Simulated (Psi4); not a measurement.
## Property calculation, with input and output: SiH2F (charge −1)

- system: SiH2F, charge −1, SMILES F[SiH2-]
- method: TPSSh/6-311G**, RKS, ddPCM solvent carbon tetrachloride (Psi4 1.11)

Some settings of this run were made unusual or wrong on purpose. The geometry comes from this level: GFN2-xTB.

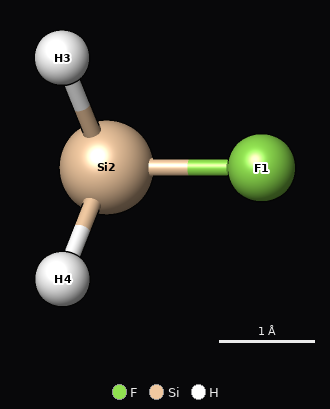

The input geometry (ball-and-stick view, seen on its broad side; atoms are numbered from 1 in the order of the input).

Input (job.py)
```python
import psi4

psi4.set_memory(1600000000)
psi4.set_num_threads(1)
psi4.set_output_file('run.log', False)

m = psi4.geometry("""
-1 1
F      2.31345941     1.30551729    -0.72540917
Si    -0.21544768    -0.73999785    -0.83161178
H     -2.24000576     1.24406340    -0.27075996
H      0.14199402    -1.80958284     1.82776200
units au
symmetry c1
""")

options = {'scf_type': 'direct', 'dft_radial_points': 12, 'dft_spherical_points': 14, 'maxiter': 60, 'ddx': True, 'ddx_model': 'pcm', 'ddx_solvent': 'carbontetrachloride', 'ddx_radii_set': 'uff'}
psi4.set_options(options)

e, wfn = psi4.energy('tpssh/6-311G**', return_wfn=True)
psi4.oeprop(wfn, 'DIPOLE', 'WIBERG_LOWDIN_INDICES', title='TPSSH')
print(f'tpssh/6-311G** energy: {e:.10f} Eh')
```

Hardware: 1 thread of Intel Xeon (Granite Rapids), 64 GiB of memory available, shared host.

Launch command:
```bash
python job.py
```

Log
```
h
    h
    h

    -----------------------------------------------------------------------

    Memory:     1.5 GiB
    Threads:    1
                ecpint, einsums, f̶o̶r̶t̶e̶, gauxc, gcp, g̶d̶m̶a̶, geometric, g̶p̶u̶_̶d̶f̶c̶c̶,
                i̶n̶t̶e̶g̶r̶a̶t̶o̶r̶x̶x̶, i̶p̶i̶, libefp, m̶d̶i̶, m̶p̶2̶d̶, m̶r̶c̶c̶, ooo,
                o̶p̶e̶n̶f̶e̶r̶m̶i̶o̶n̶p̶s̶i̶4̶, pcmsolver, p̶s̶i̶4̶f̶o̶c̶k̶c̶i̶, p̶s̶i̶x̶a̶s̶,
                p̶y̶e̶i̶n̶s̶u̶m̶s̶, r̶e̶s̶p̶, s̶i̶m̶i̶n̶t̶, s̶n̶s̶m̶p̶2̶,
                v̶2̶r̶d̶m̶_̶c̶a̶s̶s̶c̶f̶

  PCM or DDX continuum solvation does not make use of molecular symmetry: further calculations in C1 point group.

   => Loading Basis Set <=

    Name: 6-311G**
    Role: ORBITAL
    Keyword: BASIS

         ---------------------------------------------------------
                                   SCF
                              RKS Reference
                        1 Threads,   1525 MiB Core
         ---------------------------------------------------------

  ==> Geometry <==

    Molecular point group: c1
    Full point group: C1

    Geometry (in Bohr), charge = -1, multiplicity = 1:

       Center              X                  Y                   Z               Mass
    ------------   -----------------  -----------------  -----------------  -----------------
         F            1.582507669884     1.233464563245    -0.001227451542    18.998403162730
         SI          -0.946399420116    -0.812050576755    -0.107430061542    27.976926534650
         H           -2.970957500116     1.172010673245     0.453421758458     1.007825032230
         H           -0.588957720116    -1.881635566755     2.551943718458     1.007825032230

  Running in c1 symmetry.

  Rotational constants: A =      3.74632  B =      0.45778  C =      0.44596 [cm^-1]
  Rotational constants: A = 112311.71080  B =  13723.83199  C =  13369.49929 [MHz]
  Nuclear repulsion =   52.569450698594501

  Charge       = -1
  Multiplicity = 1
  Electrons    = 26
  Nalpha       = 13
  Nbeta        = 13

  ==> Algorithm <==

  SCF Algorithm Type is DIRECT.
  DIIS enabled.
  MOM disabled.
  Fractional occupation disabled.
  Guess Type is SAD.
  Energy threshold   = 1.00e-06
  Density threshold  = 1.00e-06
  Integral threshold = 1.00e-12

  ==> Primary Basis <==

  Basis Set: 6-311G**
    Blend: 6-311G**
    Number of shells: 28
    Number of basis functions: 56
    Number of Cartesian functions: 58
    Spherical Harmonics?: true
    Max angular momentum: 2

  ==> DFT Potential <==

   => LibXC <=

    Version 7.1.2

   => Composite Functional: TPSSH <=

    TPSSh Hyb-GGA Exchange-Correlation Functional

    Deriv               =              1
    GGA                 =           TRUE
    Meta                =           TRUE

    Exchange Hybrid     =           TRUE
    MP2 Hybrid          =          FALSE

   => Exchange Functionals <=

    0.9000   Tao, Perdew, Staroverov & Scuseria

   => Exact (HF) Exchange <=

    0.1000               HF

   => Correlation Functionals <=

    1.0000   Tao, Perdew, Staroverov & Scuseria

   => LibXC Density Thresholds  <==

    XC_HYB_MGGA_XC_TPSSH:  1.00E-15

   => Molecular Quadrature <=

    Radial Scheme          =       TREUTLER
    Pruning Scheme         =           NONE
    Nuclear Scheme         =       TREUTLER

    Blocking Scheme        =         OCTREE
    BS radius alpha        =              1
    Pruning alpha          =              1
    Radial Points          =             12
    Spherical Points       =             14
    Total Points           =            668
    Total Blocks           =             11
    Max Points             =            100
    Max Functions          =             56
    Weights Tolerance      =       1.00E-15

   => Loading Basis Set <=

    Name: (6-311G** AUX)
    Role: JKFIT
    Keyword: DF_BASIS_SCF

  +----------------------------------------------------------------+
  |                                                                |
  |                        888      888 Y8b    d8Y                 |
  |                        888      888  Y8b  d8Y                  |
  |                        888      888   Y8888Y                   |
  |                    .d88888  .d88888    Y88Y                    |
  |                   d88  888 d88  888    d88b                    |
  |                   888  888 888  888   d8888b                   |
  |                   Y88b 888 Y88b 888  d8Y  Y8b                  |
  |                     Y88888   Y88888 d8Y    Y8b                 |
  |                                                                |
  |                              |
  |                         Version: 0.7.0                         |
  |                                                                |
  +----------------------------------------------------------------+
    enable_fmm              = True
    eta                     = 0.1
    fmm_local_lmax          = 6
    fmm_multipole_lmax      = 9
    incore                  = False
    jacobi_n_diis           = 20
    lmax                    = 9
    logfile                 =
    maxiter                 = 100
    n_lebedev               = 302
    n_proc                  = 1
    shift                   = 0.0
    solvent_kappa           = 0.0
    solvent_epsilon         = 2.228
    solvent_epsilon_optical = 2.129
    tol                     = 1e-08

    DDX numerical integration setup:

    dft_block_scheme     = ATOMIC
    dft_nuclear_scheme   = BECKE
    dft_pruning_scheme   = ROBUST
    dft_radial_points    = 35
    dft_radial_scheme    = BECKE
    dft_spherical_points = 110

    Cavity sphere setup (in Angstrom):

    Charge       X            Y            Z          Radius
    ------   ----------   ----------   ----------   ----------
      9.00     0.837427     0.652721    -0.000650     1.850200
     14.00    -0.500813    -0.429719    -0.056850     2.362250
      1.00    -1.572163     0.620201     0.239940     1.587300
      1.00    -0.311663    -0.995719     1.350430     1.587300

    Cavity sphere setup (in Bohr):

    Charge       X            Y            Z          Radius
    ------   ----------   ----------   ----------   ----------
      9.00     1.582508     1.233465    -0.001227     3.496371
     14.00    -0.946399    -0.812051    -0.107430     4.464006
      1.00    -2.970958     1.172011     0.453422     2.999562
      1.00    -0.588958    -1.881636     2.551944     2.999562

  Starting with a DF guess...

  ==> Integral Setup <==

  DFHelper Memory: AOs need 0.007 GiB; user supplied 1.115 GiB.
  SCF_SUBTYPE=INCORE selected. In-core MEM_DF algorithm will be used.
  Using in-core AOs.

  ==> MemDFJK: Density-Fitted J/K Matrices <==

    J tasked:                   Yes
    K tasked:                   Yes
    wK tasked:                   No
    Memory [MiB]:              1141
    Algorithm:                 Core
    Schwarz Cutoff:           1E-12
    Mask sparsity (%):       1.0204
    Fitting Condition:        1E-10

   => Auxiliary Basis Set <=

  Basis Set: (6-311G** AUX)
    Blend: CC-PVTZ-JKFIT
    Number of shells: 82
    Number of basis functions: 260
    Number of Cartesian functions: 311
    Spherical Harmonics?: true
    Max angular momentum: 4

  Cached 100.0% of DFT collocation blocks in 0.003 [GiB].

  Minimum eigenvalue in the overlap matrix is 1.5856931752E-02.
  Reciprocal condition number of the overlap matrix is 3.6349778248E-03.
    Using symmetric orthogonalization.

  ==> Pre-Iterations <==

  SCF Guess: Superposition of Atomic Densities via on-the-fly atomic UHF (no occupation information).

   -------------------------
    Irrep   Nso     Nmo
   -------------------------
     A         56      56
   -------------------------
    Total      56      56
   -------------------------

  ==> Iterations <==

                           Total Energy        Delta E     RMS |[F,P]|

   @DF-RKS iter SAD:  -390.17512169612934   -3.90175e+02   0.00000e+00
   @DF-RKS iter   1:  -390.61358923543492   -4.38468e-01   1.24342e-02 DIIS/ADIIS
   @DF-RKS iter   2:  -390.41489963354900    1.98690e-01   1.91341e-02 DIIS/ADIIS
   @DF-RKS iter   3:  -390.76298660370668   -3.48087e-01   3.45382e-03 DIIS/ADIIS
   @DF-RKS iter   4:  -390.77655209294016   -1.35655e-02   4.48061e-04 DIIS/ADIIS
   @DF-RKS iter   5:  -390.77674624806832   -1.94155e-04   1.06207e-04 DIIS/ADIIS
   @DF-RKS iter   6:  -390.77676370913480   -1.74611e-05   1.56677e-05 DIIS
   @DF-RKS iter   7:  -390.77676416322828   -4.54093e-07   2.09934e-06 DIIS
   @DF-RKS iter   8:  -390.77676417255208   -9.32380e-09   4.20053e-07 DIIS

  DF guess converged.

  ==> DirectJK: Integral-Direct J/K Matrices <==

    J tasked:                  Yes
    K tasked:                  Yes
    wK tasked:                  No
    Integrals threads:           1
    Screening Type:           CSAM
    Screening Cutoff:        1E-12
    Incremental Fock:           No

   @RKS iter   9:  -390.77674171079559   -3.90777e+02   2.53120e-06 DIIS
   @RKS iter  10:  -390.77674172401447   -1.32189e-08   3.16755e-07 DIIS
  Energy and wave function converged.

  ==> Post-Iterations <==

   Electrons on quadrature grid:
      Ntotal   =   25.9754858681 ; deviation = -2.451e-02

    Orbital Energies [Eh]
    ---------------------

    Doubly Occupied:

       1A    -65.793254     2A    -24.316946     3A     -5.083488
       4A     -3.404714     5A     -3.401120     6A     -3.398295
       7A     -0.957546     8A     -0.374195     9A     -0.270226
      10A     -0.236613    11A     -0.199230    12A     -0.161398
      13A     -0.069768

    Virtual:

      14A      0.086032    15A      0.145531    16A      0.163704
      17A      0.245700    18A      0.247370    19A      0.328081
      20A      0.390235    21A      0.458953    22A      0.534366
      23A      0.683341    24A      0.689979    25A      0.738796
      26A      0.926952    27A      0.938758    28A      1.178285
      29A      1.194637    30A      1.204076    31A      1.205583
      32A      1.244811    33A      1.251083    34A      1.521202
      35A      1.546410    36A      1.601862    37A      1.731393
      38A      1.927315    39A      2.040636    40A      2.186435
      41A      2.747459    42A      2.755528    43A      3.987218
      44A      4.005957    45A      4.009573    46A      4.048965
      47A      4.217325    48A      5.545770    49A      6.287557
      50A      6.295597    51A      6.381999    52A     11.759245
      53A     11.783666    54A     11.810498    55A     67.276777
      56A    139.276634

    Final Occupation by Irrep:
              A
    DOCC [    13 ]
    NA   [    13 ]
    NB   [    13 ]

  @RKS Final Energy:  -390.77674172401447

   => Energetics <=

    Nuclear Repulsion Energy =             52.5694506985945011
    One-Electron Energy =                -653.9645778493880925
    Two-Electron Energy =                 240.1502440253335635
    DFT Exchange-Correlation Energy =     -29.4775393642116192
    Empirical Dispersion Energy =           0.0000000000000000
    VV10 Nonlocal Energy =                  0.0000000000000000
    DD Solvation Energy =                 -0.0543192343428529
    Total Energy =                       -390.7767417240144709

Computation Completed

Properties will be evaluated at   0.000000,   0.000000,   0.000000 [a0]

Properties computed using the SCF density matrix

 Multipole Moments:

 ------------------------------------------------------------------------------------
     Multipole            Electronic (a.u.)      Nuclear  (a.u.)        Total (a.u.)
 ------------------------------------------------------------------------------------

 L = 1.  Multiply by 2.5417464519 to convert [e a0] to [Debye]
 Dipole X            :          2.8696334           -2.5669381            0.3026953
 Dipole Y            :          1.2090431           -0.9771519            0.2318912
 Dipole Z            :         -1.4952952            1.4902976           -0.0049977
 Magnitude           :                                                    0.3813436

 ------------------------------------------------------------------------------------

	total time  =          2 seconds =       0.03 minutes

Properties will be evaluated at   0.000000,   0.000000,   0.000000 [a0]

Properties computed using the TPSSH density matrix

 Multipole Moments:

 ------------------------------------------------------------------------------------
     Multipole            Electronic (a.u.)      Nuclear  (a.u.)        Total (a.u.)
 ------------------------------------------------------------------------------------

 L = 1.  Multiply by 2.5417464519 to convert [e a0] to [Debye]
 Dipole X            :          2.8696334           -2.5669381            0.3026953
 Dipole Y            :          1.2090431           -0.9771519            0.2318912
 Dipole Z            :         -1.4952952            1.4902976           -0.0049977
 Magnitude           :                                                    0.3813436

 ------------------------------------------------------------------------------------

  Wiberg Bond Indices using Orthogonal Lowdin Orbitals:

  Irrep: 1 Size: 4 x 4

                 1                   2                   3                   4

    1     0.00000000000000     0.97937430764443     0.03993515918051     0.03991970133738
    2     0.97937430764443     0.00000000000000     0.97529814405681     0.97549129428218
    3     0.03993515918051     0.97529814405681     0.00000000000000     0.01856371756322
    4     0.03991970133738     0.97549129428218     0.01856371756322     0.00000000000000

  Atomic Valences:

 #  #
 Irrep: 1
      1:    1.059229168162322
      2:    2.930163745983418
      3:    1.033797020800539
      4:    1.033974713182776
```

Outcome

- outcome: converged
- total energy: −390.776742 hartree
- solvation energy: −0.054319 hartree
- basis functions: 56
- HOMO: −1.90 eV
- LUMO: 2.34 eV
- wall time: 2.6 s
- peak memory: 0.21 GiB

Some settings of this run were drawn to be unusual or wrong (dft_radial_points set to 12; dft_spherical_points set to 14; maxiter set to 60). It converged; results that depend on the unusual settings are not reference values.
